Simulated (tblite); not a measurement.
**Run report: C5H11ClSi2, geometry relaxation (part 1 of 2)**

- system: C5H11ClSi2
- method: GFN2-xTB geometry optimisation, gas phase (tblite 0.8.0)

It belongs to a series of runs on one base structure; here: C replaced by Si.

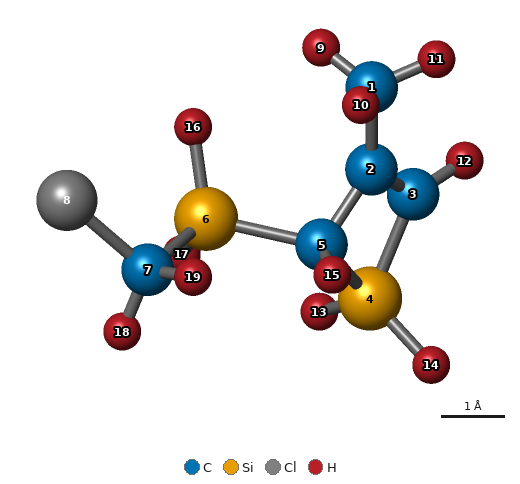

*The input geometry (ball-and-stick view, seen at a tilt; atoms are numbered from 1 in the order of the input).*

Bond lengths as drawn: C–C 1.26 to 1.53 Å, C–Cl 1.78 Å, C–H 1.09 to 1.14 Å, C–Si 1.81 to 1.89 Å and H–Si 1.45 to 1.47 Å.

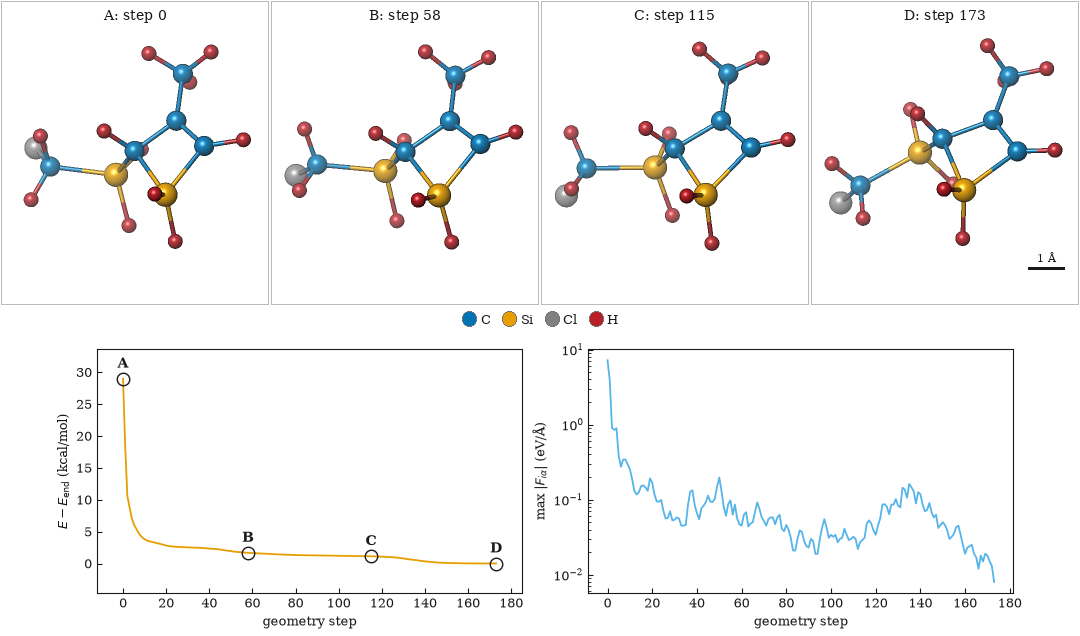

*Frames of the relaxation (ball-and-stick view, seen at a tilt) above the curves, on which the letters mark them (steps are counted from 0).*

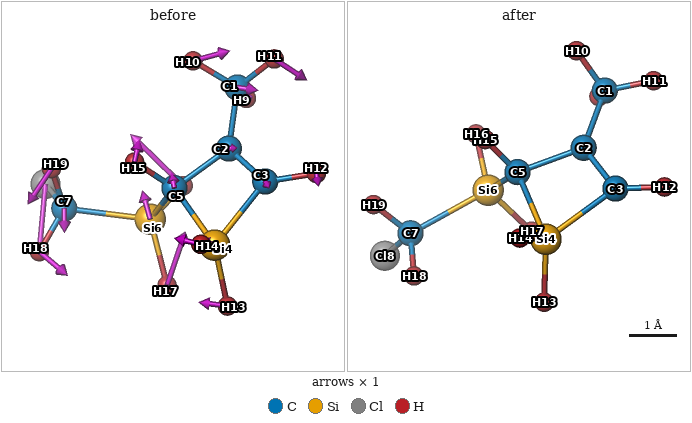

*Before (left) and after (right) the relaxation, at one scale (ball-and-stick view, seen at a tilt). The pink arrows give the displacements, at true length.*

After 173 geometry steps the energy has fallen by 29.0 kcal/mol. The largest force component goes from 7.2 to 0.008 eV/Å. H16 moves most after the best rigid fit: 1.60 Å. Largest moves by element: H 1.60 Å, Cl 1.55 Å, Si 0.66 Å, C 0.55 Å. Distances before and after: Si4–C5 1.829 → 1.944 Å, C2–C3 1.264 → 1.341 Å, C3–Si4 1.809 → 1.877 Å, C2–C5 1.447 → 1.509 Å. Among the angles that change: Si4–C3–H12 128.8° → 138.4°, C3–C2–C5 96.6° → 105.5°, C2–C5–Si4 94.0° → 86.9°. (Atoms are counted from 1 in the order of the input.)

The input that produced these results follows, with the program's output.

Input
```
{"job": {"kind": "relax", "xc": "GFN2-xTB", "basis": "xTB"}, "charge": 0, "multiplicity": 1}
C     -1.609400    -1.439000     1.012500
C     -1.346700    -0.229900     0.118500
C     -2.023900     0.339300    -0.784800
Si    -0.914500     1.676800    -1.288100
C     -0.199800     0.648600     0.044400
Si     1.325800    -0.342000    -0.481600
C      2.705800     0.150200     0.661100
Cl     3.654800    -1.296600     1.079200
H     -1.131400    -2.306000     0.567800
H     -1.161600    -1.209500     2.004700
H     -2.715200    -1.529500     1.181200
H     -3.064400     0.087700    -1.179000
H     -0.322600     1.587500    -2.605100
H     -1.428800     2.994800    -0.916700
H     -0.020200     1.176700     1.027200
H      1.056700    -1.787800    -0.405500
H      1.620700     0.036200    -1.863900
H      3.332600     0.940100     0.204800
H      2.232400     0.511600     1.615800
```

The first line tells a small driver script what to run in tblite; the rest is the geometry in Å.

Launched with:
```bash
OMP_NUM_THREADS=1 python <driver script> task.json out
```

The program's output
```
step      E/eV     max force
  0    -658.80296    8.546
  1    -659.26375    5.609
  2    -659.59982    1.251
  3    -659.67346    1.074
  4    -659.74925    1.095
  5    -659.79345    0.459
  6    -659.81925    0.369
  7    -659.84752    0.423
  8    -659.86778    0.424
  9    -659.88306    0.303
 10    -659.89430    0.278
 11    -659.90247    0.218
 12    -659.90773    0.177
 13    -659.91106    0.126
 14    -659.91407    0.139
 15    -659.91775    0.203
 16    -659.92180    0.177
 17    -659.92566    0.169
 18    -659.92943    0.172
 19    -659.93363    0.229
 20    -659.93787    0.232
 21    -659.94104    0.121
 22    -659.94284    0.103
 23    -659.94406    0.107
 24    -659.94530    0.134
 25    -659.94646    0.101
 26    -659.94730    0.068
 27    -659.94787    0.059
 28    -659.94836    0.079
 29    -659.94894    0.075
 30    -659.94961    0.058
 31    -659.95029    0.063
 32    -659.95086    0.057
 33    -659.95130    0.049
 34    -659.95171    0.052
 35    -659.95220    0.050
 36    -659.95295    0.088
 37    -659.95410    0.129
 38    -659.95560    0.134
 39    -659.95715    0.090
 40    -659.95836    0.072
 41    -659.95918    0.060
 42    -659.95998    0.078
 43    -659.96106    0.097
 44    -659.96251    0.113
 45    -659.96437    0.119
 46    -659.96655    0.118
 47    -659.96906    0.102
 48    -659.97172    0.116
 49    -659.97416    0.169
 50    -659.97354    0.202
 51    -659.97804    0.136
 52    -659.97950    0.094
 53    -659.98140    0.068
 54    -659.98243    0.097
 55    -659.98402    0.106
 56    -659.98537    0.070
 57    -659.98634    0.094
 58    -659.98721    0.072
 59    -659.98791    0.062
 60    -659.98875    0.049
 61    -659.98946    0.067
 62    -659.99043    0.072
 63    -659.99103    0.061
 64    -659.99144    0.062
 65    -659.99196    0.060
 66    -659.99282    0.094
 67    -659.99381    0.122
 68    -659.99481    0.096
 69    -659.99564    0.059
 70    -659.99628    0.052
 71    -659.99695    0.057
 72    -659.99779    0.060
 73    -659.99839    0.059
 74    -659.99892    0.067
 75    -659.99959    0.069
 76    -660.00049    0.083
 77    -660.00130    0.065
 78    -660.00175    0.042
 79    -660.00198    0.041
 80    -660.00224    0.050
 81    -660.00259    0.049
 82    -660.00296    0.032
 83    -660.00311    0.028
 84    -660.00325    0.024
 85    -660.00345    0.033
 86    -660.00372    0.042
 87    -660.00398    0.042
 88    -660.00416    0.036
 89    -660.00431    0.030
 90    -660.00448    0.029
 91    -660.00470    0.031
 92    -660.00488    0.028
 93    -660.00499    0.021
 94    -660.00509    0.024
 95    -660.00526    0.033
 96    -660.00555    0.050
 97    -660.00598    0.060
 98    -660.00645    0.045
 99    -660.00676    0.035
100    -660.00701    0.039
101    -660.00731    0.045
102    -660.00766    0.042
103    -660.00793    0.033
104    -660.00812    0.033
105    -660.00831    0.035
106    -660.00856    0.044
107    -660.00884    0.035
108    -660.00909    0.036
109    -660.00930    0.041
110    -660.00956    0.038
111    -660.00980    0.039
112    -660.00996    0.026
113    -660.01005    0.030
114    -660.01015    0.032
115    -660.01033    0.038
116    -660.01070    0.069
117    -660.01129    0.066
118    -660.01195    0.065
119    -660.01250    0.048
120    -660.01298    0.041
121    -660.01348    0.046
122    -660.01417    0.057
123    -660.01496    0.090
124    -660.01585    0.095
125    -660.01687    0.092
126    -660.01845    0.071
127    -660.01936    0.091
128    -660.02108    0.101
129    -660.02294    0.103
130    -660.02552    0.100
131    -660.02725    0.095
132    -660.03002    0.174
133    -660.03168    0.149
134    -660.03394    0.115
135    -660.03535    0.172
136    -660.03673    0.176
137    -660.03923    0.153
138    -660.04157    0.114
139    -660.04282    0.128
140    -660.04485    0.138
141    -660.04607    0.097
142    -660.04776    0.071
143    -660.04900    0.074
144    -660.05092    0.091
145    -660.05214    0.095
146    -660.05328    0.078
147    -660.05402    0.074
148    -660.05467    0.052
149    -660.05514    0.048
150    -660.05556    0.051
151    -660.05597    0.046
152    -660.05646    0.048
153    -660.05689    0.041
154    -660.05726    0.037
155    -660.05759    0.042
156    -660.05794    0.054
157    -660.05826    0.047
158    -660.05854    0.040
159    -660.05874    0.034
160    -660.05888    0.025
161    -660.05900    0.026
162    -660.05909    0.027
163    -660.05917    0.029
164    -660.05923    0.022
165    -660.05929    0.021
166    -660.05934    0.016
167    -660.05940    0.022
168    -660.05944    0.018
169    -660.05950    0.020
170    -660.05955    0.019
171    -660.05960    0.019
172    -660.05965    0.016
173    -660.05967    0.010
```

Trajectory as extended XYZ (Å, eV, eV/Å), 12 of the 174 frames kept, from step=0 to step=173
```
19
Properties=species:S:1:pos:R:3:forces:R:3 step=0 energy=-658.80296
C    -1.6094   -1.4390    1.0125   -0.2500   1.7420   0.3710
C    -1.3467   -0.2299    0.1185    0.6390  -2.8190   3.2280
C    -2.0239    0.3393   -0.7848   -7.2030   0.1990  -4.5940
Si   -0.9145    1.6768   -1.2881   -0.5200   2.1420  -1.4020
C    -0.1998    0.6486    0.0444    4.4220  -0.0440   3.4030
Si    1.3258   -0.3420   -0.4816   -0.7250  -0.4090  -0.6540
C     2.7058    0.1502    0.6611    0.1200   0.6870   1.0480
Cl    3.6548   -1.2966    1.0792    0.2540   0.2790  -0.0300
H    -1.1314   -2.3060    0.5678   -0.3290  -0.0910   0.1880
H    -1.1616   -1.2095    2.0047   -0.1230  -0.3880  -0.5870
H    -2.7152   -1.5295    1.1812    1.0700  -0.2860  -0.4420
H    -3.0644    0.0877   -1.1790    1.0740  -0.0880   0.5790
H    -0.3226    1.5875   -2.6051    0.1370   0.1000  -0.1770
H    -1.4288    2.9948   -0.9167    0.2030   0.0680  -0.0300
H    -0.0202    1.1767    1.0272    0.0750  -0.3940  -0.6680
H     1.0567   -1.7878   -0.4055    0.1260   0.1690  -0.0230
H     1.6207    0.0362   -1.8639    0.2260  -0.1470  -0.0950
H     3.3326    0.9401    0.2048   -0.0580  -0.5790   0.6110
H     2.2324    0.5116    1.6158    0.8630  -0.1420  -0.7290
19
Properties=species:S:1:pos:R:3:forces:R:3 step=16 energy=-659.92180
C    -1.6446   -1.3496    1.0012   -0.0100  -0.0600   0.0140
C    -1.4449   -0.1979    0.0905   -0.0920   0.1130  -0.1000
C    -2.2469    0.3202   -0.8563    0.1550  -0.0100   0.0580
Si   -1.0508    1.7045   -1.3014   -0.1080  -0.0680  -0.0070
C    -0.1792    0.6234    0.0520   -0.0790   0.0110  -0.0460
Si    1.3472   -0.3632   -0.4831   -0.1050  -0.0340  -0.0410
C     2.7595    0.1348    0.7079   -0.0130   0.0170  -0.0030
Cl    3.7913   -1.2629    1.0915    0.0700  -0.0260  -0.0250
H    -1.1757   -2.2288    0.5625    0.0240  -0.0950   0.0360
H    -1.1775   -1.1656    1.9654    0.0650   0.0270   0.0330
H    -2.6972   -1.5659    1.1613   -0.0820   0.0110  -0.0760
H    -3.2148   -0.0592   -1.1540    0.0630   0.1360   0.0510
H    -0.3691    1.6803   -2.5905   -0.0300   0.0170  -0.0900
H    -1.3820    3.0782   -0.9188   -0.0180  -0.0540   0.0370
H     0.0062    1.1236    1.0051   -0.0130   0.0000  -0.0030
H     1.1301   -1.8105   -0.4102    0.0390   0.0000   0.0560
H     1.7461   -0.0485   -1.8617    0.0590   0.0030   0.0400
H     3.4070    0.8910    0.2717    0.0310   0.0010   0.0430
H     2.3852    0.5053    1.6595    0.0460   0.0120   0.0200
19
Properties=species:S:1:pos:R:3:forces:R:3 step=31 energy=-659.95029
C    -1.6640   -1.3518    0.9810   -0.0210  -0.0220   0.0250
C    -1.4564   -0.2081    0.0599    0.0260  -0.0070  -0.0340
C    -2.2715    0.3374   -0.8557    0.0180  -0.0250   0.0450
Si   -1.0768    1.6980   -1.3331    0.0280   0.0060   0.0250
C    -0.1825    0.6012    0.0013    0.0170   0.0580  -0.0180
Si    1.3762   -0.3763   -0.4543   -0.0080   0.0110   0.0100
C     2.7997    0.1339    0.7308   -0.0030  -0.0100  -0.0060
Cl    3.8699   -1.2632    1.0302    0.0030   0.0430  -0.0200
H    -1.1823   -2.2471    0.5871    0.0170   0.0140  -0.0120
H    -1.2213   -1.1383    1.9524    0.0110   0.0010   0.0170
H    -2.7227   -1.5618    1.1103   -0.0510  -0.0180  -0.0160
H    -3.2701    0.0206   -1.1049   -0.0350  -0.0150  -0.0030
H    -0.4841    1.7182   -2.6656    0.0110  -0.0100  -0.0240
H    -1.4096    3.0455   -0.8729    0.0150   0.0310  -0.0020
H    -0.0137    1.1189    0.9492   -0.0100   0.0160   0.0140
H     1.1770   -1.8208   -0.3177    0.0100  -0.0100   0.0070
H     1.8325   -0.0790   -1.8176    0.0000  -0.0260  -0.0090
H     3.4303    0.9108    0.3042   -0.0210  -0.0040   0.0160
H     2.4595    0.4713    1.7080   -0.0080  -0.0340  -0.0160
```

Cost: the GFN2-xTB geometry optimisation behind this (19 atoms in its input) took 2.8 s of wall time on one thread of Arm Neoverse N1, with a peak memory of 0.18 GiB. The host was shared with other jobs, which can slow a run.
